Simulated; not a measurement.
# A breaking trace: apex to apex contact, between Ir (111) faces with pyramids, part 7 of 7

Aim: conductance and force as the electrodes are drawn apart.

DFT PBE, plane waves, PAW; relaxation of a junction, electrodes held but for their tips (the session's first sound run).

So far, conductance of the junction (G₀): step 3 (transmission between the leads, displacement 0 Å) 1.14; step 9 (displacement 0.9 Å) 0.913; step 11 (displacement 1.2 Å) 0.735; step 13 (displacement 1.5 Å) 0.524; step 15 (displacement 1.9 Å) 0.277.

### 16. Relaxation of the scattering region, displacement 2.4 Å

This step: DFT PBE, plane waves, PAW; relaxation of a junction, electrodes held but for their tips.

The electrodes are moved to a displacement of 2.4 Å, starting from the last relaxed geometry, with the added length put in thirds behind each tip atom and into one gap between the tips; the free atoms then relax.

The cell differs from the one that the last finished run ended in (c 24.159 → 24.659 Å).

input.yaml reads:

```yaml
crystal:
  lattice:
    - [8.2095097296, 0.0, 0.0]
    - [4.1047548648, 7.1096439784, 0.0]
    - [0.0, 0.0, 24.6591544189]
  atoms:
    - { symbol: Ir, position: [0.722222222, 0.722222222, 0.0] }
    - { symbol: Ir, position: [0.722222222, 0.055555556, 0.0] }
    - { symbol: Ir, position: [0.722222222, 0.388888889, 0.0] }
    - { symbol: Ir, position: [0.055555556, 0.722222222, 0.0] }
    - { symbol: Ir, position: [0.055555556, 0.055555556, 0.0] }
    - { symbol: Ir, position: [0.055555556, 0.388888889, 0.0] }
    - { symbol: Ir, position: [0.388888889, 0.722222222, 0.0] }
    - { symbol: Ir, position: [0.388888889, 0.055555556, 0.0] }
    - { symbol: Ir, position: [0.388888889, 0.388888889, 0.0] }
    - { symbol: Ir, position: [0.833333333, 0.833333333, 0.09060917] }
    - { symbol: Ir, position: [0.833333333, 0.166666667, 0.09060917] }
    - { symbol: Ir, position: [0.833333333, 0.5, 0.09060917] }
    - { symbol: Ir, position: [0.166666667, 0.833333333, 0.09060917] }
    - { symbol: Ir, position: [0.166666667, 0.166666667, 0.09060917] }
    - { symbol: Ir, position: [0.166666667, 0.5, 0.09060917] }
    - { symbol: Ir, position: [0.5, 0.833333333, 0.09060917] }
    - { symbol: Ir, position: [0.5, 0.166666667, 0.09060917] }
    - { symbol: Ir, position: [0.5, 0.5, 0.09060917] }
    - { symbol: Ir, position: [0.944444444, 0.944444444, 0.181218341] }
    - { symbol: Ir, position: [0.944444444, 0.277777778, 0.181218341] }
    - { symbol: Ir, position: [0.944444444, 0.611111111, 0.181218341] }
    - { symbol: Ir, position: [0.277777778, 0.944444444, 0.181218341] }
    - { symbol: Ir, position: [0.277777778, 0.277777778, 0.181218341] }
    - { symbol: Ir, position: [0.277777778, 0.611111111, 0.181218341] }
    - { symbol: Ir, position: [0.611111111, 0.944444444, 0.181218341] }
    - { symbol: Ir, position: [0.611111111, 0.277777778, 0.181218341] }
    - { symbol: Ir, position: [0.611111111, 0.611111111, 0.181218341] }
    - { symbol: Ir, position: [0.396017611, 0.396017611, 0.265700166] }
    - { symbol: Ir, position: [0.707964778, 0.396017611, 0.265700166] }
    - { symbol: Ir, position: [0.396017611, 0.707964778, 0.265700166] }
    - { symbol: Ir, position: [0.5, 0.5, 0.354862136] }
    - { symbol: Ir, position: [0.5, 0.5, 0.554528693] }
    - { symbol: Ir, position: [0.603982389, 0.603982389, 0.643690663] }
    - { symbol: Ir, position: [0.292035222, 0.603982389, 0.643690663] }
    - { symbol: Ir, position: [0.603982389, 0.292035222, 0.643690663] }
    - { symbol: Ir, position: [0.388888889, 0.388888889, 0.728172487] }
    - { symbol: Ir, position: [0.388888889, 0.722222222, 0.728172487] }
    - { symbol: Ir, position: [0.388888889, 0.055555556, 0.728172487] }
    - { symbol: Ir, position: [0.722222222, 0.388888889, 0.728172487] }
    - { symbol: Ir, position: [0.722222222, 0.722222222, 0.728172487] }
    - { symbol: Ir, position: [0.722222222, 0.055555556, 0.728172487] }
    - { symbol: Ir, position: [0.055555556, 0.388888889, 0.728172487] }
    - { symbol: Ir, position: [0.055555556, 0.722222222, 0.728172487] }
    - { symbol: Ir, position: [0.055555556, 0.055555556, 0.728172487] }
    - { symbol: Ir, position: [0.5, 0.5, 0.818781659] }
    - { symbol: Ir, position: [0.5, 0.833333333, 0.818781659] }
    - { symbol: Ir, position: [0.5, 0.166666667, 0.818781659] }
    - { symbol: Ir, position: [0.833333333, 0.5, 0.818781659] }
    - { symbol: Ir, position: [0.833333333, 0.833333333, 0.818781659] }
    - { symbol: Ir, position: [0.833333333, 0.166666667, 0.818781659] }
    - { symbol: Ir, position: [0.166666667, 0.5, 0.818781659] }
    - { symbol: Ir, position: [0.166666667, 0.833333333, 0.818781659] }
    - { symbol: Ir, position: [0.166666667, 0.166666667, 0.818781659] }
    - { symbol: Ir, position: [0.611111111, 0.611111111, 0.909390829] }
    - { symbol: Ir, position: [0.611111111, 0.944444444, 0.909390829] }
    - { symbol: Ir, position: [0.611111111, 0.277777778, 0.909390829] }
    - { symbol: Ir, position: [0.944444444, 0.611111111, 0.909390829] }
    - { symbol: Ir, position: [0.944444444, 0.944444444, 0.909390829] }
    - { symbol: Ir, position: [0.944444444, 0.277777778, 0.909390829] }
    - { symbol: Ir, position: [0.277777778, 0.611111111, 0.909390829] }
    - { symbol: Ir, position: [0.277777778, 0.944444444, 0.909390829] }
    - { symbol: Ir, position: [0.277777778, 0.277777778, 0.909390829] }
kpoints:
  mp_grid: { grid: [2, 2, 1] }
scf:
  occupations: { method: fermi_dirac, width: 0.1 }
hamiltonian:
  xc: pbe
relax:
  constraints:
    - { sites: [0, 1, 2, 3, 4, 5, 6, 7, 8, 9, 10, 11, 12, 13, 14, 15, 16, 17, 18, 19, 20, 21, 22, 23, 24, 25, 26, 35, 36, 37, 38, 39, 40, 41, 42, 43, 44, 45, 46, 47, 48, 49, 50, 51, 52, 53, 54, 55, 56, 57, 58, 59, 60, 61] }
  f_tol: 0.05
  max_steps: 45
```

Launch:

```console
$ dft run input.yaml --threads 16 --pin off --max-ram 61440MiB --backend cuda --events-out ev --progress --plain --runs-dir out --max-vram 78GiB
```

Numbers of over 12 decimals in the logs are rounded to 6 here.

The program printed:

```text
[...]
Crystal: 62 atoms, lattice volume = 1439.273 Å³
Basis set: ecut = 420 eV, 28241 PW (Γ), exchange–correlation on 120×120×360 points (8 copies of the dense FFT grid, shifted against one another)
Bands: 633, of which v1, the nominal top of the filled ones, is band 527 counted from 1 (526 counted from 0)
Symmetry: 12 space group operations
[...]
k-points: 2 of 4
[...]
- { symbol: Ir, position: [0.055556, 0.388889, -1.451612885674095e-10] }
    - { symbol: Ir, position: [0.388888889, 0.722222222, -1.451612885674095e-10] }
    - { symbol: Ir, position: [0.388889, 0.055556, -1.451612885674095e-10] }
    - { symbol: Ir, position: [0.388889, 0.388888889, -1.451612885674095e-10] }
[...]
- { symbol: Ir, position: [0.944444, 0.277777778, 0.909391] }
    - { symbol: Ir, position: [0.277777778, 0.611111, 0.909391] }
    - { symbol: Ir, position: [0.277777778, 0.944444444, 0.909391] }
    - { symbol: Ir, position: [0.277778, 0.277777778, 0.909391] }
[key lines of the parts left out:]
SCF converged after 4 iterations
```

Wall time 7.1 s (1 × NVIDIA GB200 with 16 threads of Arm Neoverse V2, shared host); peak memory 1.7 GiB.

The largest force component on a free atom ends at 0.029 eV/Å, under the limit of 0.05. The apex atoms end 5.26 Å apart.

### 17. Side by side

Times are for 1 × NVIDIA GB200 with 16 threads of Arm Neoverse V2, shared host. The series side by side:

| no. | displacement (Å) | energy at zero smearing less the lowest (eV) | time | memory (GiB) |
| --- | --- | --- | --- | --- |
| 1 | 0 | 0 | 6.2 s | 1.5 |
| 2 | 0.3 | 0.4907 | 4.8 s | 1.6 |
| 3 | 0.6 | 0.9250 | 3.7 s | 1.6 |
| 4 | 0.9 | 1.229 | 3.2 s | 1.5 |
| 5 | 1.2 | 1.420 | 3.3 s | 1.6 |
| 6 | 1.5 | 1.534 | 3.6 s | 1.5 |
| 7 | 1.9 | 1.613 | 4.9 s | 1.6 |
| 8 | 2.4 | 1.655 | 7.1 s | 1.7 |

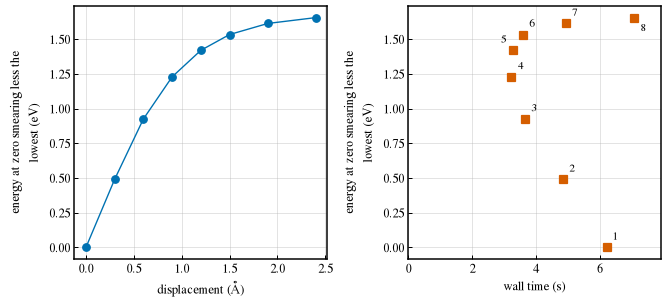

The series as plots; the last panel sets the first result against cost, with the runs numbered as in the table.

### 18. Transmission between the leads, displacement 2.4 Å

This step: DFT PBE, plane waves, PAW; transmission of a junction between electrodes.

The transmission is computed for this geometry in the same way.

input.yaml reads:

```yaml
crystal:
  lattice:
    - [8.2095097296, 0.0, 0.0]
    - [4.1047548648, 7.1096439784, 0.0]
    - [0.0, 0.0, 24.6591544189]
  atoms:
    - { symbol: Ir, position: [0.722222222, 0.722222222, -1.0e-10] }
    - { symbol: Ir, position: [0.722222222, 0.055555556, -1.0e-10] }
    - { symbol: Ir, position: [0.722222222, 0.388888889, -1.0e-10] }
    - { symbol: Ir, position: [0.055555556, 0.722222222, -1.0e-10] }
    - { symbol: Ir, position: [0.0555555557, 0.0555555557, -1.0e-10] }
    - { symbol: Ir, position: [0.0555555557, 0.3888888887, -1.0e-10] }
    - { symbol: Ir, position: [0.388888889, 0.722222222, -1.0e-10] }
    - { symbol: Ir, position: [0.3888888887, 0.0555555557, -1.0e-10] }
    - { symbol: Ir, position: [0.388888889, 0.388888889, -1.0e-10] }
    - { symbol: Ir, position: [0.8333333333, 0.8333333333, 0.0906091699] }
    - { symbol: Ir, position: [0.833333333, 0.166666667, 0.0906091699] }
    - { symbol: Ir, position: [0.833333333, 0.5, 0.0906091699] }
    - { symbol: Ir, position: [0.166666667, 0.833333333, 0.0906091699] }
    - { symbol: Ir, position: [0.1666666667, 0.1666666667, 0.0906091699] }
    - { symbol: Ir, position: [0.166666667, 0.5, 0.0906091699] }
    - { symbol: Ir, position: [0.5, 0.833333333, 0.0906091699] }
    - { symbol: Ir, position: [0.5, 0.166666667, 0.0906091699] }
    - { symbol: Ir, position: [0.5, 0.5, 0.0906091699] }
    - { symbol: Ir, position: [0.9444444443, 0.9444444443, 0.1812183414] }
    - { symbol: Ir, position: [0.944444444, 0.277777778, 0.1812183414] }
    - { symbol: Ir, position: [0.9444444443, 0.6111111113, 0.1812183414] }
    - { symbol: Ir, position: [0.277777778, 0.944444444, 0.1812183414] }
    - { symbol: Ir, position: [0.277777778, 0.277777778, 0.1812183414] }
    - { symbol: Ir, position: [0.277777778, 0.611111111, 0.1812183414] }
    - { symbol: Ir, position: [0.6111111113, 0.9444444443, 0.1812183414] }
    - { symbol: Ir, position: [0.611111111, 0.277777778, 0.1812183414] }
    - { symbol: Ir, position: [0.611111111, 0.611111111, 0.1812183414] }
    - { symbol: Ir, position: [0.3959374507, 0.3959374507, 0.2656169899] }
    - { symbol: Ir, position: [0.7081250986, 0.3959374507, 0.2656169899] }
    - { symbol: Ir, position: [0.3959374507, 0.7081250986, 0.2656169899] }
    - { symbol: Ir, position: [0.5, 0.5, 0.3479466503] }
    - { symbol: Ir, position: [0.5, 0.5, 0.5614441784] }
    - { symbol: Ir, position: [0.6040625493, 0.6040625493, 0.6437738389] }
    - { symbol: Ir, position: [0.2918749014, 0.6040625493, 0.6437738389] }
    - { symbol: Ir, position: [0.6040625493, 0.2918749014, 0.6437738389] }
    - { symbol: Ir, position: [0.388888889, 0.388888889, 0.7281724874] }
    - { symbol: Ir, position: [0.388888889, 0.722222222, 0.7281724874] }
    - { symbol: Ir, position: [0.3888888887, 0.0555555557, 0.7281724874] }
    - { symbol: Ir, position: [0.722222222, 0.388888889, 0.7281724874] }
    - { symbol: Ir, position: [0.722222222, 0.722222222, 0.7281724874] }
    - { symbol: Ir, position: [0.722222222, 0.055555556, 0.7281724874] }
    - { symbol: Ir, position: [0.0555555557, 0.3888888887, 0.7281724874] }
    - { symbol: Ir, position: [0.055555556, 0.722222222, 0.7281724874] }
    - { symbol: Ir, position: [0.0555555557, 0.0555555557, 0.7281724874] }
    - { symbol: Ir, position: [0.5, 0.5, 0.8187816589] }
    - { symbol: Ir, position: [0.5, 0.833333333, 0.8187816589] }
    - { symbol: Ir, position: [0.5, 0.166666667, 0.8187816589] }
    - { symbol: Ir, position: [0.833333333, 0.5, 0.8187816589] }
    - { symbol: Ir, position: [0.8333333333, 0.8333333333, 0.8187816589] }
    - { symbol: Ir, position: [0.833333333, 0.166666667, 0.8187816589] }
    - { symbol: Ir, position: [0.166666667, 0.5, 0.8187816589] }
    - { symbol: Ir, position: [0.166666667, 0.833333333, 0.8187816589] }
    - { symbol: Ir, position: [0.1666666667, 0.1666666667, 0.8187816589] }
    - { symbol: Ir, position: [0.611111111, 0.611111111, 0.9093908289] }
    - { symbol: Ir, position: [0.6111111113, 0.9444444443, 0.9093908289] }
    - { symbol: Ir, position: [0.611111111, 0.277777778, 0.9093908289] }
    - { symbol: Ir, position: [0.9444444443, 0.6111111113, 0.9093908289] }
    - { symbol: Ir, position: [0.9444444443, 0.9444444443, 0.9093908289] }
    - { symbol: Ir, position: [0.944444444, 0.277777778, 0.9093908289] }
    - { symbol: Ir, position: [0.277777778, 0.611111111, 0.9093908289] }
    - { symbol: Ir, position: [0.277777778, 0.944444444, 0.9093908289] }
    - { symbol: Ir, position: [0.277777778, 0.277777778, 0.9093908289] }
kpoints:
  mp_grid: { grid: [4, 4, 1] }
scf:
  occupations: { method: fermi_dirac, width: 0.1 }
hamiltonian:
  xc: pbe
output:
  transmission:
    leads: [[53, 0]]
    e_range: [-0.42, 0.42]
    de: 0.035
    kmesh: [4, 4]
  write_potential: true
  write_density: true
  volumetric_format: npy
```

The program printed:

```text
[...]
Crystal: 62 atoms, lattice volume = 1439.273 Å³
Basis set: ecut = 420 eV, 28241 PW (Γ)
Bands: 633, of which v1, the nominal top of the filled ones, is band 527 counted from 1 (526 counted from 0)
Symmetry: 12 space group operations
[...]
k-points: 4 of 16
[...]
transmission: 172 of 172 steps passed
[...]
SCF converged after 11 iterations
[...]
--- Transmission ---
  basis      : 511 plane waves across, 43 finite elements along
  points     : 4, standing for a mesh of 4 x 4
  on the GPU : 4 of these points
[...]
filled         : 36.5 meV under the level at which it is neutral
    channels       : 1.325000e1 a spin
[...]
junction   : crystal 0 to crystal 0, -0.42 to 22.01 Å
    transmission   : 1.029162e-1 a spin
[...]
resistance     : 7.1130e-2 Ω µm² beyond half of each lead's own
```

It took 81 s on 1 × NVIDIA GB200 with 16 threads; peak memory 6.2 GiB.

The conductance is 0.105 G₀. The conductance is 0.38 times that of the last run that gave one. The lead's Hamiltonian steps by 50.4 meV, which the program calls too much for a lead. The largest term of the program's error estimate is 80 %, from band edges of the leads and from resonances.

### 19. Side by side

Times are for 1 × NVIDIA GB200 with 16 threads of Arm Neoverse V2, shared host. The runs compared:

| no. | displacement (Å) | conductance at 300 K (G₀) | time | memory (GiB) |
| --- | --- | --- | --- | --- |
| 1 | 0 | 1.141 | 76 s | 5.9 |
| 2 | 0.3 | 1.013 | 70 s | 5.8 |
| 3 | 0.6 | 0.9913 | 72 s | 5.8 |
| 4 | 0.9 | 0.9126 | 74 s | 5.9 |
| 5 | 1.2 | 0.7352 | 79 s | 6.2 |
| 6 | 1.5 | 0.5242 | 90 s | 5.7 |
| 7 | 1.9 | 0.2765 | 82 s | 5.8 |
| 8 | 2.4 | 0.1050 | 81 s | 6.2 |

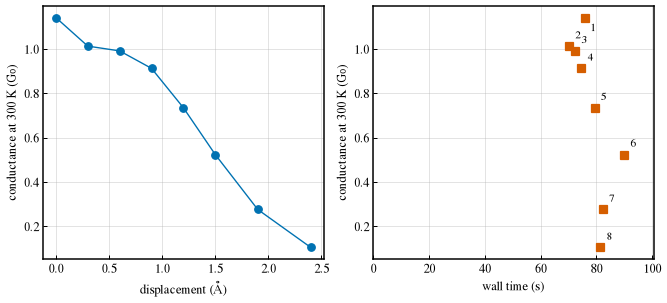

The series as plots; the last panel sets the first result against cost, with the runs numbered as in the table.

The runs together. Table of transmission by energy, zero at the Fermi level:

| energy (eV) | 0 | 0.3 | 0.9 | 1.2 | 1.9 | 2.4 |
| --- | --- | --- | --- | --- | --- | --- |
| -0.420 | 1.77 | 1.35 | 0.659 | 0.340 | 0.0627 | 0.0189 |
| -0.350 | 1.59 | 1.28 | 0.706 | 0.375 | 0.0695 | 0.0211 |
| -0.280 | 1.07 | 0.945 | 0.886 | 0.582 | 0.126 | 0.0390 |
| -0.175 | 0.896 | 0.811 | 0.946 | 0.840 | 0.295 | 0.102 |
| -0.105 | 0.918 | 0.860 | 0.977 | 0.889 | 0.371 | 0.139 |
| -0.035 | 1.00 | 0.964 | 0.970 | 0.819 | 0.329 | 0.127 |
| 0.000 | 1.08 | 1.02 | 0.924 | 0.733 | 0.270 | 0.103 |
| 0.035 | 1.25 | 1.06 | 0.859 | 0.652 | 0.227 | 0.0853 |
| 0.105 | 1.72 | 1.08 | 0.820 | 0.612 | 0.199 | 0.0730 |
| 0.175 | 1.81 | 1.40 | 0.783 | 0.676 | 0.289 | 0.114 |
| 0.210 | 1.93 | 1.53 | 1.04 | 0.823 | 0.337 | 0.136 |
| 0.280 | 1.93 | 1.77 | 0.968 | 0.770 | 0.317 | 0.130 |
| 0.350 | 1.48 | 1.91 | 1.17 | 0.780 | 0.261 | 0.102 |
| 0.420 | 1.40 | 1.98 | 1.44 | 1.04 | 0.365 | 0.135 |

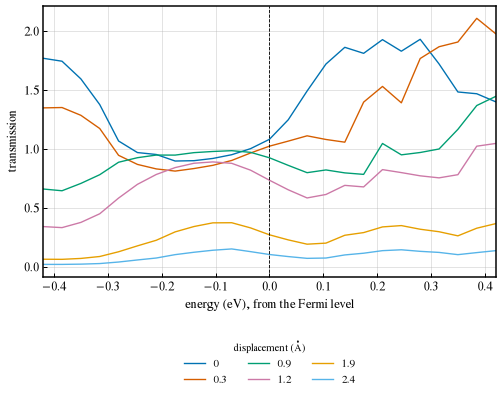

Transmission against energy.

### 20. What came out

```yaml
conductance_at_0_a: 1.14 G₀
conductance_at_0p3_a: 1.01 G₀
conductance_at_0p6_a: 0.991 G₀
conductance_at_0p9_a: 0.913 G₀
conductance_at_1p2_a: 0.735 G₀
conductance_at_1p5_a: 0.524 G₀
conductance_at_1p9_a: 0.277 G₀
conductance_at_2p4_a: 0.105 G₀
largest_mean_force_between_two_steps_from_the_relaxed_energies: 2.62 nN
```

**Reading.** Along the trace the conductance goes from 1.14 G₀ to 0.105 G₀. The mean force, from the relaxations' energies at zero smearing, peaks at 2.62 nN between 0 and 0.3 Å and falls to 0.13 nN by the last step, so the contact gives way after its peak and the current then tunnels. Over the last step the conductance falls by a factor 2.6 while the apex atoms part by 0.51 Å, or 1.9 per Å; vacuum tunnelling through a barrier of 4 to 5 eV gives about 2 per Å. From the first step to the last, the distance that grows most is that between the two tip atoms, from 2.60 to 5.26 Å. The largest force falls in the first interval, so the trace may begin past the contact's plateau. Only 8 atoms are free, and every relaxation keeps 12 symmetry operations or more, which bars some slips and sideways moves. On the relaxations' thin mesh such forces are good to some tenths of a nN. Each step is relaxed from the one before without thermal motion; a real trace also samples thermal rearrangements. Transport is coherent and elastic here: the atoms are frozen, so scattering by vibrations plays no part. The free region is short: held atoms still bear up to 1.6 eV/Å after a relaxation. Spin-orbit coupling is left out, which matters for the bands of heavy atoms. In 8 runs the program finds the step of the lead's Hamiltonian too large, so longer leads may change the transmission. One term of the program's error estimate for a conductance, of a junction or of the perfect wire, reaches 84 % in this session. A junction with open d shells ran without spin, and none was tried there; atoms at the junction may want a moment.

[Logs are printed without paths, hosts, clocks, repeated set-up lines and the standing remarks that a program may print on its own settings, such as how far it seeks lower states.]

[Hosts, paths, dates, database ids (printed as entryN), source tags and the programs' standing remarks are cut or masked in the printed files.]
